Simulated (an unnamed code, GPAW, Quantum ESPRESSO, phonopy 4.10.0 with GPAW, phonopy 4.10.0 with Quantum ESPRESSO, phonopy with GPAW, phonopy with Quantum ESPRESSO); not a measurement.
# BeSi3 (Pm-3m): converging finite-displacement phonons

Wanted: convergence of finite-displacement phonons of BeSi3 (Pm-3m).

Calculated with Quantum ESPRESSO 7.5; DFT LDA, plane waves, GBRV ultrasoft pseudopotentials (first level).

The structure was built from a prototype and need not be the compound's stable phase.

## (1) Starting point

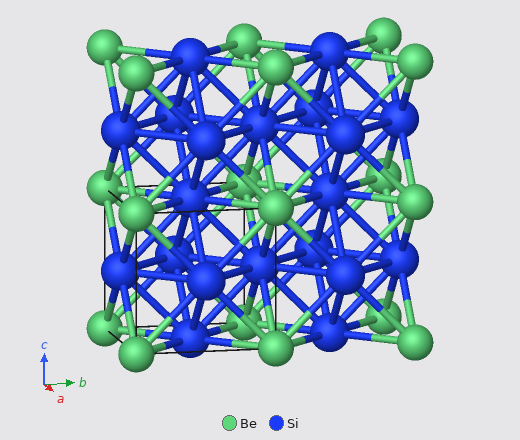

The starting structure, seen slightly off an axis (beryllium green, silicon blue). 1×2×2 cells are drawn. Some periodic images of atoms are drawn too.

## (2) A first look

A cheap run with smearing and empty bands tells whether the crystal has a gap, which sets the smearing width and the k meshes later on.

This step: DFT LDA, scalar-relativistic, plane waves, PAW; PAW set soft_1 (unnamed code).

Contents of input.yaml:

```yaml
crystal:
  lattice:
    - [3.70551891, 0.0, 0.0]
    - [0.0, 3.70551891, 0.0]
    - [0.0, 0.0, 3.70551891]
  atoms:
    - { symbol: Be, position: [0.0, 0.0, 0.0] }
    - { symbol: Si, position: [0.0, 0.5, 0.5] }
    - { symbol: Si, position: [0.5, 0.0, 0.5] }
    - { symbol: Si, position: [0.5, 0.5, 0.0] }
kpoints:
  mp_grid: { grid: [6, 6, 6] }
hamiltonian:
  xc: lda
  pseudopotentials: { kind: paw, paw: { folder: soft_1 }, xc_functional: pbe }
scf:
  occupations: { method: gaussian, width: 0.1 }
output:
  forces: true
  stress: true
  eigenvalues: true
```

Run with:

```
> dft run input.yaml --threads 4 --pin off --max-ram 9216MiB --backend cpu --events-out ev --progress --plain --runs-dir out
```

Numbers of over 12 decimals in the logs are rounded to 6 here.

The log of the run:

```text
Engine: dft, aarch64-unknown-linux-gnu
Pseudopotentials: kind: paw
Pseudopotential: Be, paw, valence charge 2, recommended cutoff 420 eV (normal), soft_1/Be.paw
Pseudopotential: Si, paw, valence charge 4, recommended cutoff 420 eV (normal), soft_1/Si.paw
Functional definition: SPW92
  exchange = slater_x
  correlation = pw_c
Crystal: 4 atoms, lattice volume = 50.880 Å³
Basis set: ecut = 420 eV, 1021 PW (Γ)
Bands: 11, of which v1, the nominal top of the filled ones, is band 7 counted from 1 (6 counted from 0)
Symmetry: 48 space group operations
Space group: Pm-3m (ITA 221), of the structure as read, at distance tolerance 3.7e-5 Å
k-points: 20 of 216
Non-local potential: Be, projectors of the file, l = 0: 2, l = 1: 2, l = 2: 1
Non-local potential: Si, projectors of the file, l = 0: 2, l = 1: 2, l = 2: 1
PAW form: soft (Blöchl's): semilocal exchange-correlation on the pseudo side does not see the compensation charge
[...]
E_smearing   = -0.003567  (= −TS)
  E_closure    = -0.000000  (closes the sum)
  Σ components = -1912.408864   (vs F -1912.408864, Δ=0.00e0)
--- Forces (eV/Å), atoms counted from 1 ---
  atom   1  Be    -0.00000000     0.00000000    -0.00000000
  atom   2  Si     0.00000000     0.00000000    -0.00000000
  atom   3  Si     0.00000000     0.00000000     0.00000000
  atom   4  Si    -0.00000000    -0.00000000     0.00000000
  max |Σ_I F_I| component: 1.04e-31 eV/Å
--- Stress (GPa, compression-positive) ---
       -3.172482      -0.000000       0.000000
       -0.000000      -3.172482       0.000000
        0.000000       0.000000      -3.172482
  P = ⅓ Tr σ = -3.1725 GPa (-31.725 kbar)
--- Band table (eV; the first three rows and the last of 20) ---
  k-point 0: bands = [... 3 lower, 5.3815, 6.5823, 6.5823, 8.7693, 14.5195, 14.5195, 14.5195, 14.9621]
  k-point 1: bands = [... 3 lower, 5.6543, 6.8555, 8.0610, 10.2998, 12.2936, 12.2936, 13.1529, 13.9654]
  k-point 2: bands = [... 3 lower, 6.4629, 7.6492, 8.8254, 9.8681, 9.8681, 11.0673, 12.2683, 14.1046]
  k-point 19: bands = [... 3 lower, 2.9277, 3.9304, 3.9304, 3.9304, 7.2543, 20.1517, 20.1517, 20.4232]
[key lines of the parts left out:]
SCF converged after 6 iterations
Free energy (F): -1912.408864 eV
Fermi energy:    10.349630 eV
```

Run time: 0.93 s. Hardware: 4 threads of Arm Neoverse V1, shared host; peak memory 0.26 GiB.

Worked out from the results:

```
pressure          : -3.172 GPa
volume per atom   : 12.72 Å³
gap on the k-mesh : 0 eV
```

No gap opens on this mesh, so smearing is kept; the start stands at -3.2 GPa.

## (3) Relaxing the cell, Quantum ESPRESSO LDA

A level has its own equilibrium cell, which is sought here; levels that aren't relaxed below take the first one's cell. Plane waves with GBRV ultrasoft potentials: the basis doesn't move with the atoms and converges with the cutoff.

This step: DFT LDA, plane waves, GBRV ultrasoft pseudopotentials (Quantum ESPRESSO 7.5).

Contents of relax.py:

```python
import os
import numpy as np
from ase.io import read, write
from ase.calculators.espresso import Espresso, EspressoProfile
from ase.constraints import FixSymmetry
from ase.optimize import BFGS
from ase.filters import FrechetCellFilter

def calculator(label):
    return Espresso(profile=EspressoProfile(command='mpirun -n 4 pw.x -nk 4', pseudo_dir=os.path.abspath('pseudo')), directory=label,
                    pseudopotentials={'Be': 'Be.upf', 'Si': 'Si.upf'}, kpts=(12, 12, 12),
                    input_data=dict(ecutwfc=61.0, ecutrho=366.0, occupations='smearing', smearing='fd', degauss=0.00735, conv_thr=1e-10,
                                    mixing_beta=0.7, electron_maxstep=200, tprnfor=True, tstress=True, disk_io='none'))

atoms = read('POSCAR')
atoms.set_constraint(FixSymmetry(atoms, symprec=1e-3))
atoms.calc = calculator('relax')
opt = BFGS(FrechetCellFilter(atoms), trajectory='relax.traj')
if not opt.run(fmax=0.002, steps=80):
    raise RuntimeError('relaxation not converged')
print('cell', atoms.cell.cellpar().round(4), 'volume per atom', round(atoms.get_volume() / len(atoms), 4))
```

Contents of POSCAR:

```
Be Si
 1.0000000000000000
     3.7055189099999999    0.0000000000000000    0.0000000000000000
     0.0000000000000000    3.7055189099999999    0.0000000000000000
     0.0000000000000000    0.0000000000000000    3.7055189099999999
 Be  Si 
   1   3
Direct
  0.0000000000000000  0.0000000000000000  0.0000000000000000
  0.0000000000000000  0.5000000000000000  0.5000000000000000
  0.5000000000000000  0.0000000000000000  0.5000000000000000
  0.5000000000000000  0.5000000000000000  0.0000000000000000
```

Run with:

```
> python relax.py
```

The log of the run:

```text
[clock times left out]
Step          Energy          fmax
BFGS:    0     -772.215948        0.251390
BFGS:    1     -772.218548        0.231740
BFGS:    2     -772.232736        0.008880
BFGS:    3     -772.232758        0.000294
cell [ 3.6646  3.6646  3.6646 90.     90.     90.    ] volume per atom 12.3036
```

Relaxation path:

```tsv
step	energy less that of the first step (eV)	volume (Å³)
1	0.0000	50.88
2	-0.0026	50.74
3	-0.0168	49.16
4	-0.0168	49.21
```

```tsv
conventional cell, symmetrised	before	after	change
a (Å)	3.706	3.665	-1.1 %
b (Å)	3.706	3.665	-1.1 %
c (Å)	3.706	3.665	-1.1 %
volume (Å³/atom)	12.72	12.30	-3.3 %
```

Final coordinates:

```
CELL_PARAMETERS angstrom
3.66463 0.00000 0.00000
0.00000 3.66463 0.00000
0.00000 0.00000 3.66463
ATOMIC_POSITIONS crystal
Be 0.00000 0.00000 0.00000
Si 0.00000 0.50000 0.50000
Si 0.50000 0.00000 0.50000
Si 0.50000 0.50000 0.00000
```

Numbers from this step:

- volume per atom: 12.30 Å³

The cutoff is raised for this step, since the stress converges more slowly than the forces and a low one would shrink the cell.

## (4) Displaced cells, Quantum ESPRESSO LDA (own cell)

At the zone centre all cells move alike, so single atoms of the unit cell are moved, by 0.02 Å along the few directions that symmetry leaves unlike. A plane-wave run of another program serves as the yardstick of the series.

Contents of forces.py:

```python
import os
import numpy as np
from ase.io import read, write
from ase.calculators.espresso import Espresso, EspressoProfile
from glob import glob

def calculator(label):
    return Espresso(profile=EspressoProfile(command='mpirun -n 4 pw.x -nk 4', pseudo_dir=os.path.abspath('pseudo')), directory=label,
                    pseudopotentials={'Be': 'Be.upf', 'Si': 'Si.upf'}, kpts=(12, 12, 12),
                    input_data=dict(ecutwfc=45.0, ecutrho=270.0, occupations='smearing', smearing='fd', degauss=0.00735, conv_thr=1e-10,
                                    mixing_beta=0.7, electron_maxstep=200, tprnfor=True, tstress=False, disk_io='none'))

forces = []
for name in sorted(glob('POSCAR-*')):
    atoms = read(name, format='vasp')
    atoms.calc = calculator(name.replace('POSCAR', 'disp'))
    forces.append(atoms.get_forces())
    print(name, 'energy', round(atoms.get_potential_energy(), 6), 'eV  largest force', round(float(abs(forces[-1]).max()), 5), 'eV/A', flush=True)
np.save('forces.npy', np.array(forces))
```

Contents of POSCAR:

```
Be Si
 1.0000000000000000
     3.6646320999999995    0.0000000000000000    0.0000000000000000
     0.0000000000000000    3.6646320999999995    0.0000000000000000
     0.0000000000000000    0.0000000000000000    3.6646320999999995
 Be  Si 
   1   3
Direct
  0.0000000000000000  0.0000000000000000  0.0000000000000000
  0.0000000000000000  0.5000000000000000  0.5000000000000000
  0.5000000000000000  0.0000000000000000  0.5000000000000000
  0.5000000000000000  0.5000000000000000  0.0000000000000000
```

Contents of displace.py:

```python
import phonopy
from phonopy.interface.calculator import read_crystal_structure, write_supercells_with_displacements

cell, info = read_crystal_structure('POSCAR', interface_mode='vasp')
ph = phonopy.Phonopy(cell, supercell_matrix=[1, 1, 1], primitive_matrix='P')
ph.generate_displacements(distance=0.02)
write_supercells_with_displacements('vasp', ph.supercell, ph.supercells_with_displacements)
ph.save('phonopy_disp.yaml')
print(len(ph.supercells_with_displacements), 'displaced supercells of', len(ph.supercell), 'atoms')
```

Run with:

```
> python displace.py
> python forces.py
```

The log of the run:

```text
POSCAR-001 energy -772.23191 eV  largest force 0.04615 eV/A
POSCAR-002 energy -772.231309 eV  largest force 0.06704 eV/A
```

The largest force components lie between 0.046 and 0.067 eV/Å. The forces are taken at 45 Ry, well under the cutoff of the relaxation, so they carry a larger basis error.

## (5) Force constants by phonopy, Quantum ESPRESSO LDA (own cell)

Forces over shifts give the constants, symmetry fills in the rest, and the drift of the forces is removed so that the acoustic modes vanish at Γ.

Contents of phonons.py:

```python
import numpy as np
import phonopy

ph = phonopy.load('phonopy_disp.yaml', produce_fc=False, is_nac=False)
f = np.load('forces.npy')
ph.forces = f - f.mean(axis=1, keepdims=True)
ph.produce_force_constants()
ph.symmetrize_force_constants()
ph.run_qpoints([[0, 0, 0]])
print('THz', np.round(ph.qpoints.frequencies[0], 3))
ph.set_irreps([0, 0, 0], degeneracy_tolerance=0.05)
ph.show_irreps()
```

Run with:

```
> python phonons.py
```

The log of the run:

```text
THz [-3.201 -3.201 -3.201 -1.653 -1.653 -1.653 -0.    -0.     0.    10.428
 10.428 10.428]

-------------------------------
  Irreducible representations
-------------------------------
q-point: [0. 0. 0.]
Point group: m-3m
Point group at q-point: m-3m

Original rotation matrices:

     1         2         3         4         5         6
 --------  --------  --------  --------  --------  --------
  1  0  0  -1  0  0   0 -1  0   0  1  0  -1  0  0   1  0  0
  0  1  0   0 -1  0   1  0  0  -1  0  0   0 -1  0   0  1  0
  0  0  1   0  0 -1   0  0  1   0  0 -1   0  0  1   0  0 -1

     7         8         9        10        11        12
 --------  --------  --------  --------  --------  --------
  0  1  0   0 -1  0   1  0  0  -1  0  0   0 -1  0   0  1  0
 -1  0  0   1  0  0   0 -1  0   0  1  0  -1  0  0   1  0  0
  0  0  1   0  0 -1   0  0 -1   0  0  1   0  0 -1   0  0  1

    13        14        15        16        17        18
 --------  --------  --------  --------  --------  --------
 -1  0  0   1  0  0   0  1  0   0 -1  0   0  0  1   0  0 -1
  0  1  0   0 -1  0   1  0  0  -1  0  0   1  0  0  -1  0  0
  0  0 -1   0  0  1   0  0 -1   0  0  1   0  1  0   0 -1  0

    19        20        21        22        23        24
 --------  --------  --------  --------  --------  --------
  0  0  1   0  0 -1   0  0  1   0  0 -1   0  0  1   0  0 -1
  0 -1  0   0  1  0  -1  0  0   1  0  0   0  1  0   0 -1  0
  1  0  0  -1  0  0   0 -1  0   0  1  0  -1  0  0   1  0  0

    25        26        27        28        29        30
 --------  --------  --------  --------  --------  --------
  0  0 -1   0  0  1   0  0 -1   0  0  1   0  0 -1   0  0  1
  1  0  0  -1  0  0   0 -1  0   0  1  0  -1  0  0   1  0  0
  0 -1  0   0  1  0  -1  0  0   1  0  0   0  1  0   0 -1  0

    31        32        33        34        35        36
 --------  --------  --------  --------  --------  --------
  0  0 -1   0  0  1   0  1  0   0 -1  0   1  0  0  -1  0  0
[...]
37        38        39        40        41        42
 --------  --------  --------  --------  --------  --------
[...]
43        44        45        46        47        48
 --------  --------  --------  --------  --------  --------
[...]
Transformation matrix:

 1.000  0.000  0.000
 0.000  1.000  0.000
 0.000  0.000  1.000

Rotation matrices after transformation matrix:

     E         i        C4        S4       C4^2       sgh
 --------  --------  --------  --------  --------  --------
[...]
C4        S4       C4^2       sgh       C2        sgd
 --------  --------  --------  --------  --------  --------
[...]
C4^2       sgh       C2        sgd       C3        S6
 --------  --------  --------  --------  --------  --------
[...]
C2        sgd       C3        S6        C4        S4
 --------  --------  --------  --------  --------  --------
[...]
C3        S6        C2        sgd       C3        S6
 --------  --------  --------  --------  --------  --------
[...]
C4        S4        C3        S6        C4        S4
 --------  --------  --------  --------  --------  --------
[...]
0  1  0   0 -1  0   0  0  1   0  0 -1   0  0  1   0  0 -1
  1  0  0  -1  0  0   1  0  0  -1  0  0   0 -1  0   0  1  0

    C3        S6        C2        sgd       C3        S6
 --------  --------  --------  --------  --------  --------
  0 -1  0   0  1  0  -1  0  0   1  0  0   0 -1  0   0  1  0
  0  0  1   0  0 -1   0  0  1   0  0 -1   0  0 -1   0  0  1
 -1  0  0   1  0  0   0  1  0   0 -1  0   1  0  0  -1  0  0

    C2        sgd       C3        S6        C4        S4
 --------  --------  --------  --------  --------  --------
 -1  0  0   1  0  0   0  1  0   0 -1  0   1  0  0  -1  0  0
  0  0 -1   0  0  1   0  0 -1   0  0  1   0  0 -1   0  0  1
  0 -1  0   0  1  0  -1  0  0   1  0  0   0  1  0   0 -1  0

Character table:

  1 (  -3.201): T1u
    ( 3,   0.0) ( 3, 180.0) ( 1,   0.0) ( 1, 180.0) ( 1, 180.0) ( 1,   0.0)
    ( 1,   0.0) ( 1, 180.0) ( 1, 180.0) ( 1,   0.0) ( 1, 180.0) ( 1,   0.0)
    ( 1, 180.0) ( 1,   0.0) ( 1, 180.0) ( 1,   0.0) ( 0,   0.0) ( 0,   0.0)
    ( 1, 180.0) ( 1,   0.0) ( 0,   0.0) ( 0,   0.0) ( 1,   0.0) ( 1, 180.0)
    ( 0,   0.0) ( 0,   0.0) ( 1, 180.0) ( 1,   0.0) ( 0,   0.0) ( 0,   0.0)
    ( 1,   0.0) ( 1, 180.0) ( 0,   0.0) ( 0,   0.0) ( 1,   0.0) ( 1, 180.0)
    ( 0,   0.0) ( 0,   0.0) ( 1, 180.0) ( 1,   0.0) ( 0,   0.0) ( 0,   0.0)
    ( 1, 180.0) ( 1,   0.0) ( 0,   0.0) ( 0,   0.0) ( 1,   0.0) ( 1, 180.0)

  4 (  -1.653): T2u
    ( 3,   0.0) ( 3, 180.0) ( 1, 180.0) ( 1,   0.0) ( 1, 180.0) ( 1,   0.0)
    ( 1, 180.0) ( 1,   0.0) ( 1, 180.0) ( 1,   0.0) ( 1,   0.0) ( 1, 180.0)
    ( 1, 180.0) ( 1,   0.0) ( 1,   0.0) ( 1, 180.0) ( 0,   0.0) ( 0,   0.0)
    ( 1,   0.0) ( 1, 180.0) ( 0,   0.0) ( 0,   0.0) ( 1, 180.0) ( 1,   0.0)
    ( 0,   0.0) ( 0,   0.0) ( 1,   0.0) ( 1, 180.0) ( 0,   0.0) ( 0,   0.0)
    ( 1, 180.0) ( 1,   0.0) ( 0,   0.0) ( 0,   0.0) ( 1, 180.0) ( 1,   0.0)
    ( 0,   0.0) ( 0,   0.0) ( 1,   0.0) ( 1, 180.0) ( 0,   0.0) ( 0,   0.0)
    ( 1,   0.0) ( 1, 180.0) ( 0,   0.0) ( 0,   0.0) ( 1, 180.0) ( 1,   0.0)

  7 (  -0.000): T1u
[...]
10 (  10.428): T1u
    ( 3,   0.0) ( 3, 180.0) ( 1,   0.0) ( 1, 180.0) ( 1, 180.0) ( 1,   0.0)
    ( 1,   0.0) ( 1, 180.0) ( 1, 180.0) ( 1,   0.0) ( 1, 180.0) ( 1,   0.0)
    ( 1, 180.0) ( 1,   0.0) ( 1, 180.0) ( 1,   0.0) ( 0,   0.0) ( 0,   0.0)
    ( 1, 180.0) ( 1,   0.0) ( 0,   0.0) ( 0,   0.0) ( 1,   0.0) ( 1, 180.0)
    ( 0,   0.0) ( 0,   0.0) ( 1, 180.0) ( 1,   0.0) ( 0,   0.0) ( 0,   0.0)
    ( 1,   0.0) ( 1, 180.0) ( 0,   0.0) ( 0,   0.0) ( 1,   0.0) ( 1, 180.0)
    ( 0,   0.0) ( 0,   0.0) ( 1, 180.0) ( 1,   0.0) ( 0,   0.0) ( 0,   0.0)
    ( 1, 180.0) ( 1,   0.0) ( 0,   0.0) ( 0,   0.0) ( 1,   0.0) ( 1, 180.0)
```

Worked out from the results:

```yaml
highest_optical_zone_centre_mode_no_lo_to_term: 347.9 cm⁻¹
lowest_optical_zone_centre_mode: -106.8 cm⁻¹
```

No LO-TO term; unit eigenvectors of the mass-weighted matrix. The modes at Γ (shares of kinetic energy by element, %) (negative means imaginary):

```tsv
mode	frequency (cm⁻¹)	symmetry	Be %	Si %
1	-106.8	T1u	71	29
2	-106.8	T1u	71	29
3	-106.8	T1u	71	29
4	-55.1	T2u	0	100
5	-55.1	T2u	0	100
6	-55.1	T2u	0	100
7	0.0	T1u	10	90
8	0.0	T1u	10	90
9	0.0	T1u	10	90
10	347.9	T1u	20	80
11	347.9	T1u	20	80
12	347.9	T1u	20	80
```

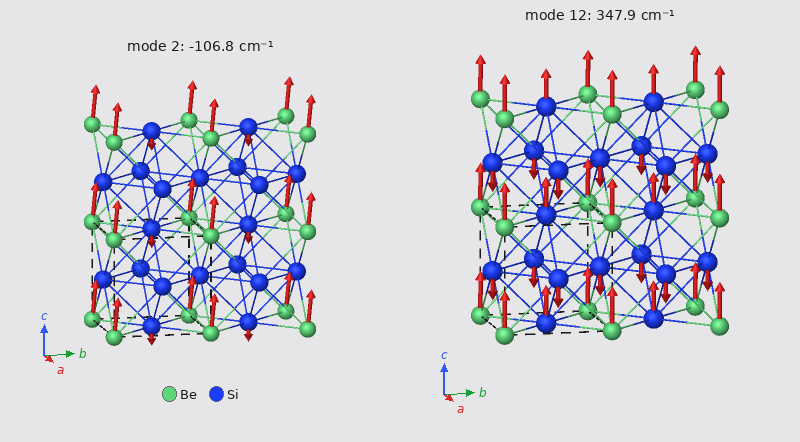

Displacement patterns of modes 2 and 12 at Γ; arrows are exaggerated. 1×2×2 cells are drawn. Some periodic images of atoms are drawn too.

The lowest optical mode at Γ is imaginary, 107i cm⁻¹.

## (6) Forces on displaced atoms, cutoff 800 eV

The cutoff sets the plane-wave basis or, with atomic orbitals, the real-space grid on which the energy ripples as atoms move; second derivatives magnify both errors, so it is scanned. Plane waves don't move with the atoms and converge with the cutoff; the PAW setups add fixed atomic parts.

This step: DFT LDA, scalar-relativistic, plane waves, GPAW PAW setups (GPAW 26.7.0).

Contents of forces.py:

```python
import os
import numpy as np
from ase.io import read, write
from gpaw import GPAW, PW, FermiDirac
from glob import glob
from ase.parallel import parprint, world

def calculator(label):
    return GPAW(mode=PW(800), xc='LDA', kpts={'size': (12, 12, 12), 'gamma': True}, occupations=FermiDirac(0.1),
                convergence={'forces': 1e-4, 'density': 1e-7}, maxiter=200, txt=label + '.txt')

forces = []
for name in sorted(glob('POSCAR-*')):
    atoms = read(name, format='vasp')
    atoms.calc = calculator(name.replace('POSCAR', 'disp'))
    forces.append(atoms.get_forces())
    parprint(name, 'energy', round(atoms.get_potential_energy(), 6), 'eV  largest force', round(float(abs(forces[-1]).max()), 5), 'eV/A', flush=True)
if world.rank == 0:
    np.save('forces.npy', np.array(forces))
```

POSCAR is that of step 4.

displace.py is that of step 4.

Run with:

```
> python displace.py
> mpirun -n 4 gpaw python forces.py
```

The log of the run:

```text
POSCAR-001 energy -20.249022 eV  largest force 0.04679 eV/A
POSCAR-002 energy -20.248415 eV  largest force 0.0684 eV/A
```

The largest force components lie between 0.047 and 0.068 eV/Å.

## (7) Force constants by phonopy, cutoff 800 eV

phonons.py is that of step 5.

Run with:

```
> python phonons.py
```

The log of the run:

```text
THz [-3.104 -3.104 -3.104 -1.63  -1.63  -1.63   0.     0.     0.    10.536
 10.536 10.536]

-------------------------------
  Irreducible representations
-------------------------------
q-point: [0. 0. 0.]
Point group: m-3m
Point group at q-point: m-3m

Original rotation matrices:

     1         2         3         4         5         6
 --------  --------  --------  --------  --------  --------
  1  0  0  -1  0  0   0 -1  0   0  1  0  -1  0  0   1  0  0
  0  1  0   0 -1  0   1  0  0  -1  0  0   0 -1  0   0  1  0
  0  0  1   0  0 -1   0  0  1   0  0 -1   0  0  1   0  0 -1

     7         8         9        10        11        12
 --------  --------  --------  --------  --------  --------
[...]
13        14        15        16        17        18
 --------  --------  --------  --------  --------  --------
[...]
37        38        39        40        41        42
[...]
43        44        45        46        47        48
[...]
Transformation matrix:

 1.000  0.000  0.000
 0.000  1.000  0.000
 0.000  0.000  1.000
[...]
C4^2       sgh       C2        sgd       C3        S6
[...]
C2        sgd       C3        S6        C4        S4
[...]
C3        S6        C2        sgd       C3        S6
[...]
C4        S4        C3        S6        C4        S4
[...]
C3        S6        C2        sgd       C3        S6
 --------  --------  --------  --------  --------  --------
[...]
C2        sgd       C3        S6        C4        S4
 --------  --------  --------  --------  --------  --------
[...]
0  0 -1   0  0  1   0  0 -1   0  0  1   0  0 -1   0  0  1
  0 -1  0   0  1  0  -1  0  0   1  0  0   0  1  0   0 -1  0

Character table:

  1 (  -3.104): T1u
    ( 3,   0.0) ( 3, 180.0) ( 1,   0.0) ( 1, 180.0) ( 1, 180.0) ( 1,   0.0)
    ( 1,   0.0) ( 1, 180.0) ( 1, 180.0) ( 1,   0.0) ( 1, 180.0) ( 1,   0.0)
    ( 1, 180.0) ( 1,   0.0) ( 1, 180.0) ( 1,   0.0) ( 0,   0.0) ( 0,   0.0)
[...]
4 (  -1.630): T2u
[...]
7 (  -0.000): T1u
[...]
10 (  10.536): T1u
[...]
( 0,   0.0) ( 0,   0.0) ( 1, 180.0) ( 1,   0.0) ( 0,   0.0) ( 0,   0.0)
    ( 1, 180.0) ( 1,   0.0) ( 0,   0.0) ( 0,   0.0) ( 1,   0.0) ( 1, 180.0)
```

The highest optical mode goes from 348 cm⁻¹ in the first run to 351 cm⁻¹ in the same cell.

## (8) Side by side: Quantum ESPRESSO LDA GBRV ultrasoft 45 (own cell) and GPAW LDA 800

Both runs label their modes, so like is set beside like.

Numbers from this step:

```
root-mean-square difference : 2.83 cm⁻¹
largest difference          : 3.6 cm⁻¹
```

Optical modes, paired by symmetry label. Frequencies side by side, by row:

```tsv
q (reciprocal lattice)	mode	Quantum ESPRESSO LDA GBRV ultrasoft 45 (own cell) (cm⁻¹)	GPAW LDA 800 (cm⁻¹)
0 0 0	1	-106.8	-103.5
0 0 0	2	-106.8	-103.5
0 0 0	3	-106.8	-103.5
0 0 0	4	-55.14	-54.37
0 0 0	5	-55.14	-54.37
0 0 0	6	-55.14	-54.37
0 0 0	10	347.9	351.4
0 0 0	11	347.9	351.4
0 0 0	12	347.9	351.4
```

The largest difference on the solved modes is 3.6 cm⁻¹, 1.0 % of the first level's highest frequency, on a mode that goes from 348 to 351 cm⁻¹.

[end of part 1 of 2]

[Host names and launcher messages were left out of these logs when they were recorded.]

[Logs are printed without paths, hosts, clocks, repeated set-up lines and the standing remarks that a program may print on its own settings, such as how far it seeks lower states.]

[Hosts, paths, dates, database ids (printed as entryN), source tags and the programs' standing remarks are cut or masked in the printed files.]
